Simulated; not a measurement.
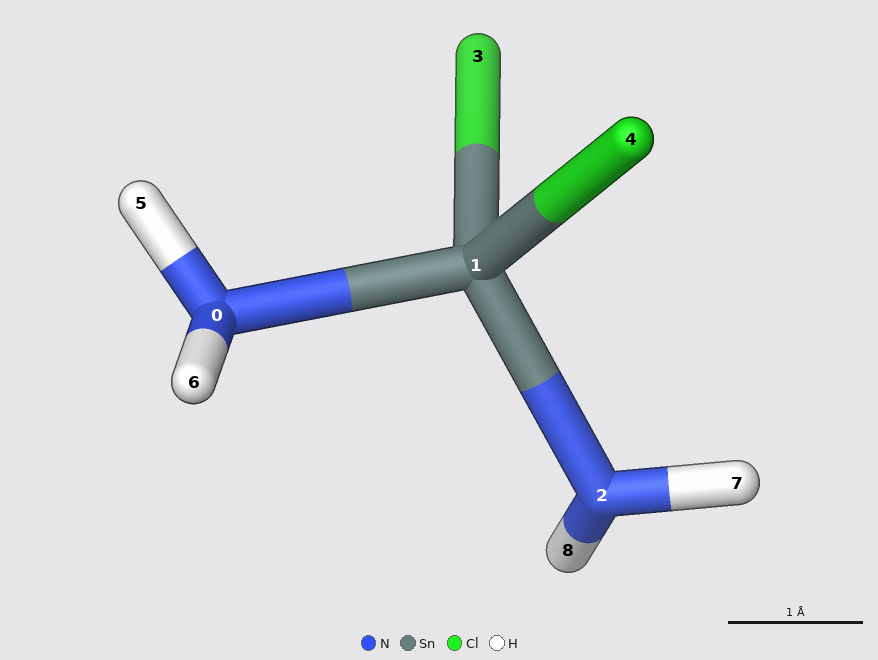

Starting geometry of the run. Atoms are numbered from 0, in the order of the input.

Input file:

```yaml
crystal:
  periodic: [false, false, false]
  atoms:
    - {symbol: N, position_ang: [-1.611166, 0.628372, -0.320923]}
    - {symbol: Sn, position_ang: [0.305516, 0.073636, -0.346109]}
    - {symbol: N, position_ang: [0.736959, -0.876933, 1.354591]}
    - {symbol: Cl, position_ang: [0.532528, -1.173999, -2.290541]}
    - {symbol: Cl, position_ang: [1.858342, 1.794989, -0.469085]}
    - {symbol: H, position_ang: [-1.945863, 0.926276, -1.228593]}
    - {symbol: H, position_ang: [-1.809863, 1.357918, 0.352630]}
    - {symbol: H, position_ang: [1.732268, -0.994421, 1.496586]}
    - {symbol: H, position_ang: [0.289778, -1.781939, 1.434343]}
basis:
  gaussian: {orbitals: def2-SVP}
hamiltonian: {xc: {name: BLYP}, dispersion: d4}
md: {timestep: 1 fs, n_steps: 50, ensemble: nvt_nose_hoover, temperature: 700, initial_velocities: maxwell_boltzmann, seed: 581}
```

Command:

```sh
dft run in.yaml --threads 4 --pin off --events-out ev --progress --plain --max-ram 10444MiB
```

Result (its end):

```
mean field -33911.00405279 eV, -1246.2064132359 hartree, gradient 1.0e-5 eV, S^2 0.000000; 1 other end points of the search recorded, 0 dependent functions left out
the calculation of the forces begins
reference -33911.00441689 eV, -1246.2064266163 hartree; 37, 37 occupied and 73, 73 virtual orbitals, 1257 factors
md step    50: t =    50.00 fs  T =   355.9 K  F+E_penalty+E_count = -33911.50460118 eV  E_kin = 0.321994 eV  conserved = -33911.20963424 eV  (30 SCF iters, 3 dispersion substeps)
Total energy: -33911.50496528 eV, -1246.2248214303 hartree
Atom 0 at    -1.665334     0.961116    -0.045075 Å, force    -0.014206    -2.703338    -0.275325 eV/Å
Atom 1 at     0.237356     0.052427    -0.332195 Å, force     0.444216     0.219147    -1.333935 eV/Å
Atom 2 at     0.753618    -1.016112     1.323298 Å, force    -1.925286     0.243952    -0.308796 eV/Å
Atom 3 at     0.708736    -1.306628    -2.400604 Å, force    -0.438241     0.547466     0.926004 eV/Å
Atom 4 at     1.907336     1.901978    -0.499588 Å, force    -0.722049    -0.614366     0.192268 eV/Å
Atom 5 at    -2.250366     0.963802    -0.897091 Å, force     0.224724     0.086360    -0.079588 eV/Å
Atom 6 at    -1.276381     1.854149     0.071242 Å, force     0.312070     2.730211     0.226105 eV/Å
Atom 7 at     1.575126    -0.607528     1.695774 Å, force     1.683700     0.310909     0.676862 eV/Å
Atom 8 at     0.846121    -1.992869     1.091649 Å, force     0.435071    -0.820341    -0.023595 eV/Å
Dipole moment:    -0.268749    -0.061468     0.230365 e Å
```

The run converged.

Run time: the run behind this (9 atoms in its input) took 2.6 min of wall time on 4 threads of AMD EPYC. The host was shared with other jobs. The program was a development build.
